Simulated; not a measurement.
# Interface layers in Zr/WSe2/Zr, part 4 of 6

The clean Zr/WSe2/Zr junction against two with a changed interface. Both electrodes are Zr hcp(0001); the barrier is WSe2 3R layers (two layers in the relaxed core). In the first transport cell, after relaxation, the nearest pair of electrode and barrier is Zr–Se at 2.79 Å, along the normal, at the lower face and Zr–Se at 2.79 Å, along the normal, at the upper one. Added layers are forced onto the same net, whatever their own spacing. All share a net of side 3.3 Å, which strains the lower electrode by +2.2 % and the barrier by +0.0 %, against typed lattice constants near PBE's. The first steps treat the bulk electrodes alone.

PBE+D3(BJ) DFT, plane waves, PAW files (the session's first sound run).

So far, transmission at the Fermi level (a spin, zone mean): step 4 (transmission over a wide range of energy, inserted clean, atomic planes in the …) 0.00836; step 5 (conductance on a fine mesh, inserted clean, atomic planes in the barrier 6) 0.0109.

### 6. Relaxing the interfaces, 15 atoms, inserted 1 monolayer of Cu at the left face

This step: PBE+D3(BJ) DFT, plane waves, PAW files.

System of this step: Zr/1 monolayer of Cu/WSe2/Zr. The cell holds 15 atoms: 8 Zr, 1 Cu, 4 Se and 2 W. Cell: a = 3.300 Å, b = 3.300 Å, c = 49.405 Å, α = 90.0°, β = 90.0°, γ = 120.0°. Vacuum lies along c.

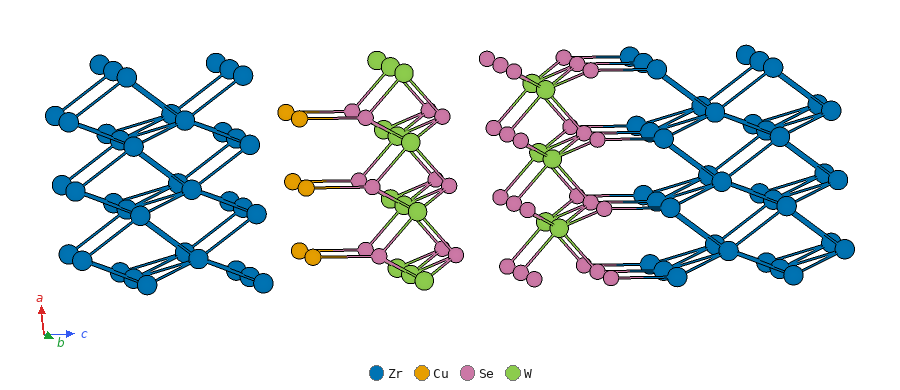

The cell of this step (zirconium blue, copper orange, selenium pink, tungsten green). Bonds to atoms that aren't drawn are left out. 3×2×1 cells are drawn. Some periodic images of atoms are drawn too.

The new interface needs a relaxation of its own, since bond lengths at the faces set the dipole and the overlap. A short slab in vacuum serves: only the barrier and the layers next to it are taken over, and later cells can add or drop layers in the barrier's middle. The dipole correction removes the field that unlike faces would set up across the vacuum. Dispersion is added because the sheets are held by van der Waals forces.

input.yaml reads:

```yaml
crystal:
  lattice:
    - [3.3, 0.0, 0.0]
    - [-1.65, 2.8578838325, 0.0]
    - [0.0, 0.0, 49.4054173788]
  atoms:
    - { symbol: Zr, position: [0.33333333, 0.66666667, 0.1619255625] }
    - { symbol: Zr, position: [0.0, 0.0, 0.2134540176] }
    - { symbol: Zr, position: [0.33333333, 0.66666667, 0.2649824727] }
    - { symbol: Zr, position: [0.0, 0.0, 0.3165109277] }
    - { symbol: Cu, position: [0.33333333, 0.66666667, 0.3665197837] }
    - { symbol: Se, position: [0.33333333, 0.66666667, 0.4252178001] }
    - { symbol: W, position: [0.0, 0.0, 0.4592221682] }
    - { symbol: Se, position: [0.33333333, 0.66666667, 0.4932265363] }
    - { symbol: Se, position: [0.0, 0.0, 0.5567823196] }
    - { symbol: W, position: [0.66666667, 0.33333333, 0.5907866877] }
    - { symbol: Se, position: [0.0, 0.0, 0.6247910559] }
    - { symbol: Zr, position: [0.0, 0.0, 0.6834890723] }
    - { symbol: Zr, position: [0.33333333, 0.66666667, 0.7350175273] }
    - { symbol: Zr, position: [0.0, 0.0, 0.7865459824] }
    - { symbol: Zr, position: [0.33333333, 0.66666667, 0.8380744375] }
kpoints:
  mp_grid: { grid: [8, 8, 1] }
scf:
  occupations: { method: fermi_dirac, width: 0.1 }
  max_iter: 150
hamiltonian:
  xc: pbe
  dispersion: d3bj
efield:
  axis: 3
  dipole_correction: true
relax:
  f_tol: 0.04
  max_steps: 60
output:
  forces: true
```

On the command line:

```
$ dft run input.yaml --threads 4 --pin off --max-ram 12288MiB --backend cpu --events-out ev --progress --plain --runs-dir out
```

Numbers of over 12 decimals in the logs are rounded to 6 here.

Log:

```text
[...]
Crystal: 15 atoms, lattice volume = 465.943 Å³
Basis set: ecut = 420 eV, 9261 PW (Γ), exchange–correlation on 48×48×720 points (8 copies of the dense FFT grid, shifted against one another)
Bands: 125, of which v1, the nominal top of the filled ones, is band 104 counted from 1 (103 counted from 0)
Symmetry: 6 space group operations
[...]
k-points: 10 of 64 (time reversal used)
[...]
SCF iter   1: F=—  HF=-82748.542365 eV  |F-HF|=—  |Δ(HF+E_count)|=         —  Δρ=8.48e-3  dr2=6.12e1  ethr=1.77e-3  p=-0.009 e·Å  D=-3.47e-3 V/Å  ΔV_dip=0.17 eV  dr2_dipole=6.16e1  V_vac-E_F(+/−)=3.94/3.77 eV  ⟨swp⟩=6.2  Hψ=4396  notcnv=0
[...]
SCF iter   9: F=-82748.316036 eV  HF=-82748.316041 eV  |F-HF|=5.13e-6  |Δ(HF+E_count)|=   5.22e-6  Δρ=2.24e-5  dr2=5.71e-6  ethr=1.93e-8  p=-0.001 e·Å  D=-2.54e-4 V/Å  ΔV_dip=0.01 eV  dr2_dipole=1.11e-7  V_vac-E_F(+/−)=4.13/4.12 eV  ⟨swp⟩=3.4  Hψ=4166  notcnv=0
[...]
SCF 1 converged in 9 iterations: F = -82748.316036 eV  dr2 = 5.71e-6
[...]
relax step   1: F+E_penalty+E_count = -82748.31603618 eV  Δ(F+E_penalty+E_count) = +0.000e0 eV  max|allowed force component| = 9.783e-1 eV/Å  Δτ_max = 0.0000 Å  (9 SCF iters, dr2 threshold 4.00e-5 eV, accepted)
[...]
SCF iter   8: F=-82748.713350 eV  HF=-82748.713384 eV  |F-HF|=3.47e-5  |Δ(HF+E_count)|=   1.71e-5  Δρ=5.09e-5  dr2=4.58e-5  ethr=2.89e-8  p=-0.000 e·Å  D=-1.02e-4 V/Å  ΔV_dip=0.01 eV  dr2_dipole=5.99e-7  V_vac-E_F(+/−)=4.07/4.06 eV  ⟨swp⟩=3.4  Hψ=4611  notcnv=0
[...]
SCF 2 converged in 8 iterations: F = -82748.713350 eV  dr2 = 4.58e-5
relax step   2: F+E_penalty+E_count = -82748.71334969 eV  Δ(F+E_penalty+E_count) = -3.973e-1 eV  max|allowed force component| = 4.355e-1 eV/Å  Δτ_max = 0.1934 Å  (8 SCF iters, dr2 threshold 5.98e-5 eV, accepted)
SCF iter   1: F=—  HF=-82749.016256 eV  |F-HF|=—  |Δ(HF+E_count)|=         —  Δρ=9.73e-3  dr2=1.13e1  ethr=3.10e-3  p=-0.000 e·Å  D=-1.01e-4 V/Å  ΔV_dip=0.01 eV  dr2_dipole=2.05e0  V_vac-E_F(+/−)=4.06/4.05 eV  ⟨swp⟩=5.1  Hψ=2872  notcnv=0
[...]
SCF iter   9: F=-82748.865713 eV  HF=-82748.865720 eV  |F-HF|=6.40e-6  |Δ(HF+E_count)|=   1.54e-6  Δρ=2.07e-5  dr2=7.85e-6  ethr=5.73e-9  p=-0.000 e·Å  D=-7.75e-5 V/Å  ΔV_dip=0.00 eV  dr2_dipole=1.51e-6  V_vac-E_F(+/−)=4.09/4.08 eV  ⟨swp⟩=3.3  Hψ=4204  notcnv=0
[...]
SCF 3 converged in 9 iterations: F = -82748.865713 eV  dr2 = 7.85e-6
relax step   3: F+E_penalty+E_count = -82748.86571346 eV  Δ(F+E_penalty+E_count) = -1.524e-1 eV  max|allowed force component| = 2.453e-1 eV/Å  Δτ_max = 0.1948 Å  (9 SCF iters, dr2 threshold 1.19e-5 eV, accepted)
[...]
relax step   4: F+E_penalty+E_count = -82748.95864350 eV  Δ(F+E_penalty+E_count) = -9.293e-2 eV  max|allowed force component| = 2.242e-1 eV/Å  Δτ_max = 0.1909 Å  (9 SCF iters, dr2 threshold 1.19e-5 eV, accepted)
[...]
relax step   5: F+E_penalty+E_count = -82748.98031260 eV  Δ(F+E_penalty+E_count) = -2.167e-2 eV  max|allowed force component| = 5.409e-1 eV/Å  Δτ_max = 0.1930 Å  (9 SCF iters, dr2 threshold 1.59e-5 eV, accepted)
[...]
relax step   6: F+E_penalty+E_count = -82749.04358091 eV  Δ(F+E_penalty+E_count) = -6.327e-2 eV  max|allowed force component| = 6.387e-2 eV/Å  Δτ_max = 0.1742 Å  (8 SCF iters, dr2 threshold 1.00e-4 eV, accepted)
[...]
relax step   7: F+E_penalty+E_count = -82749.05759055 eV  Δ(F+E_penalty+E_count) = -1.401e-2 eV  max|allowed force component| = 1.114e-1 eV/Å  Δτ_max = 0.1951 Å  (12 SCF iters, accepted)
[...]
relax step   8: F+E_penalty+E_count = -82749.05870474 eV  Δ(F+E_penalty+E_count) = -1.114e-3 eV  max|allowed force component| = 1.127e-1 eV/Å  Δτ_max = 0.0533 Å  (10 SCF iters, accepted)
[...]
relax step   9: F+E_penalty+E_count = -82749.06076124 eV  Δ(F+E_penalty+E_count) = -2.056e-3 eV  max|allowed force component| = 5.095e-3 eV/Å  Δτ_max = 0.0258 Å  (6 SCF iters, dr2 threshold 1.27e-5 eV, accepted)
[...]
SCF iter   5: F=-82749.060767 eV  HF=-82749.060767 eV  |F-HF|=4.15e-8  |Δ(HF+E_count)|=   2.48e-7  Δρ=1.67e-6  dr2=6.65e-8  ethr=4.83e-11  p=0.000 e·Å  D=5.09e-5 V/Å  ΔV_dip=-0.00 eV  dr2_dipole=1.32e-10  V_vac-E_F(+/−)=4.09/4.10 eV  ⟨swp⟩=3.6  Hψ=5017  notcnv=0
[...]
SCF 10 converged in 5 iterations: F = -82749.060767 eV  dr2 = 6.65e-8
relax step  10: F+E_penalty+E_count = -82749.06076687 eV  Δ(F+E_penalty+E_count) = -5.624e-6 eV  max|allowed force component| = 4.992e-3 eV/Å  Δτ_max = 0.0000 Å  (5 SCF iters, accepted)
SCF converged after 5 iterations
Free energy (F): -82749.060767 eV
[...]
Internal energy: -82748.677653 eV  (E = F + TS)
E sigma→0 (E₀):  -82748.869210 eV
Entropy (-TS):   -0.383114 eV (-25.541 meV/atom)
Fermi energy:    8.427617 eV
Dipole field:    D = 0.000061 V/Å  (p = 0.000157 e·Å, saw-weighted, corrected)
Work function:   Φ+ = 4.0943 eV   Φ− = 4.0974 eV
[...]
--- Forces (eV/Å), atoms counted from 1 ---
  atom   1  Zr    -0.00000000    -0.00000000     0.00429787
  atom   2  Zr     0.00000000     0.00000000    -0.00323267
  atom   3  Zr     0.00000000    -0.00000000    -0.00140171
  atom   4  Zr     0.00000000     0.00000000    -0.00498924
  atom   5  Cu     0.00000000    -0.00000000     0.00266954
  atom   6  Se    -0.00000000     0.00000000     0.00045718
  atom   7  W      0.00000000    -0.00000000     0.00019129
  atom   8  Se     0.00000000     0.00000000    -0.00095910
  atom   9  Se     0.00000000     0.00000000    -0.00389159
  atom  10  W      0.00000000    -0.00000000     0.00439715
  atom  11  Se    -0.00000000     0.00000000    -0.00485003
  atom  12  Zr     0.00000000     0.00000000     0.00222791
  atom  13  Zr    -0.00000000    -0.00000000     0.00015204
  atom  14  Zr     0.00000000     0.00000000     0.00328965
  atom  15  Zr     0.00000000    -0.00000000     0.00169055
  max |Σ_I F_I| component: 4.88e-5 eV/Å
--- Relaxed structure (10 steps of the walk, 10 accepted, 0 SCFs on fresh bases) ---
  F+E_penalty+E_count = -82749.06076687 eV   max|allowed force component| = 4.992e-3 eV/Å
  atoms:
    - { symbol: Zr, position: [0.333333, 0.666667, 0.181699] }
    - { symbol: Zr, position: [1.5055002391591066e-17, 5.478162752965282e-17, 0.229667] }
    - { symbol: Zr, position: [0.333333, 0.666667, 0.281628] }
    - { symbol: Zr, position: [1.465192060782444e-17, 5.397546396211957e-17, 0.331464] }
    - { symbol: Cu, position: [0.333333, 0.666667, 0.372000] }
    - { symbol: Se, position: [0.333333, 0.666667, 0.421528] }
    - { symbol: W, position: [8.670875932521649e-18, 4.2013374611513984e-17, 0.455478] }
    - { symbol: Se, position: [0.333333, 0.666667, 0.489489] }
    - { symbol: Se, position: [7.780685365442783e-18, 4.0232993477356254e-17, 0.550255] }
    - { symbol: W, position: [0.666667, 0.333333, 0.584069] }
    - { symbol: Se, position: [7.898089759999697e-18, 4.046780226647008e-17, 0.618631] }
    - { symbol: Zr, position: [7.154641641457988e-18, 3.8980906029386664e-17, 0.675005] }
    - { symbol: Zr, position: [0.333333, 0.666667, 0.724407] }
    - { symbol: Zr, position: [6.6962279145842675e-18, 3.806407857563922e-17, 0.776628] }
    - { symbol: Zr, position: [0.333333, 0.666667, 0.824599] }
```

The job ended after 2.3 min (4 threads of Arm Neoverse V2, shared host; peak memory 1.6 GiB).

Step by step:

| step | energy less that of the first step (eV) | largest force component (eV/Å) |
| --- | --- | --- |
| 1 | 0.0000 | 0.9784 |
| 2 | -0.3973 | 0.4355 |
| 3 | -0.5497 | 0.2453 |
| 4 | -0.6426 | 0.2242 |
| 5 | -0.6643 | 0.5409 |
| 6 | -0.7275 | 0.0639 |
| 7 | -0.7416 | 0.1114 |
| 8 | -0.7427 | 0.1127 |
| 9 | -0.7447 | 0.0051 |
| 10 | -0.7447 | 0.0050 |

The run keeps the 6 symmetry operations that it works with, so distortions that break them were not tested.

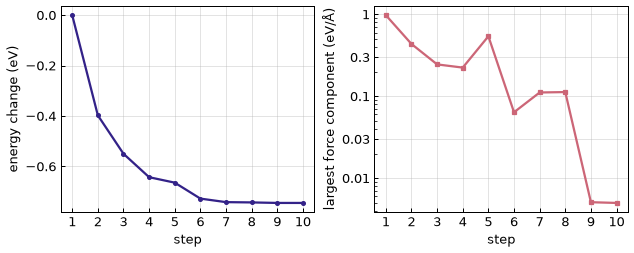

Energy and largest force along the relaxation.

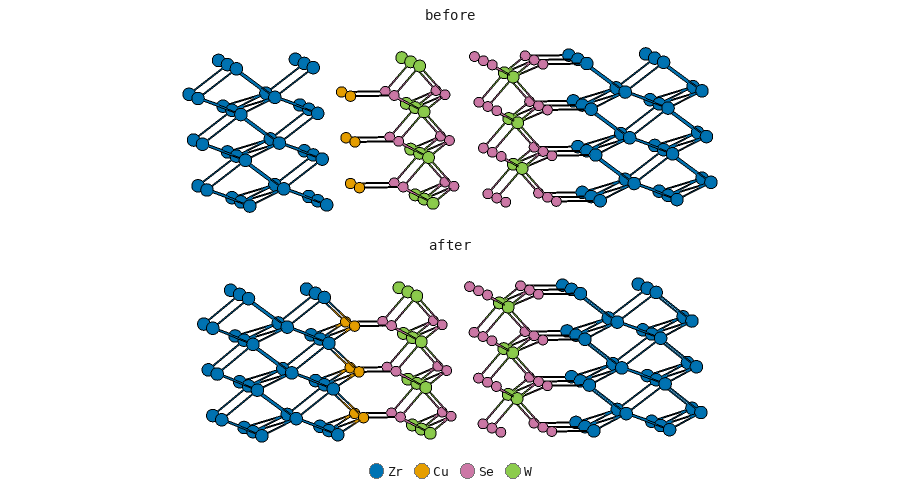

Before and after, at one scale. Bonds to atoms that aren't drawn are left out.

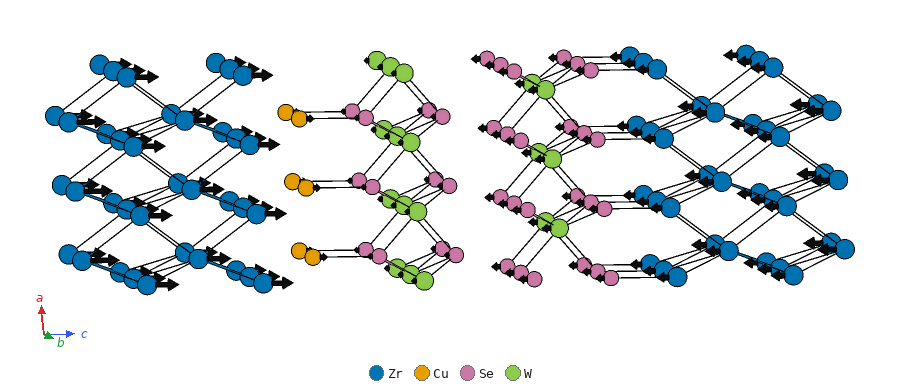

Displacements in the relaxation, exaggerated; the longest in the cell stands for 0.98 Å. Bonds to atoms that aren't drawn are left out. 3×2×1 cells are drawn. Some periodic images of atoms are drawn too.

The atoms that moved most (Å):

| atom | dx | dy | dz | length |
| --- | --- | --- | --- | --- |
| Zr1 | 0.000 | 0.000 | 0.977 | 0.977 |
| Zr3 | 0.000 | 0.000 | 0.822 | 0.822 |
| Zr2 | 0.000 | 0.000 | 0.801 | 0.801 |
| Zr4 | 0.000 | 0.000 | 0.739 | 0.739 |
| Zr15 | 0.000 | 0.000 | -0.666 | 0.666 |
| Zr13 | 0.000 | 0.000 | -0.524 | 0.524 |
| Zr14 | 0.000 | 0.000 | -0.490 | 0.490 |
| Zr12 | 0.000 | 0.000 | -0.419 | 0.419 |

This step gave:

* free energy: -82749.0608 eV
* Fermi energy: 8.428 eV

The largest force component on a free atom ends at 0.0050 eV/Å. At one or more of this run's solves the program warned of density in the dipole ramp over its bound, where dipole, forces and levels can be off.

[end of part 4 of 6]

[Logs are printed without paths, hosts, clocks, repeated set-up lines and the standing remarks that a program may print on its own settings, such as how far it seeks lower states.]

[Hosts, paths, dates, database ids (printed as entryN), source tags and the programs' standing remarks are cut or masked in the printed files.]
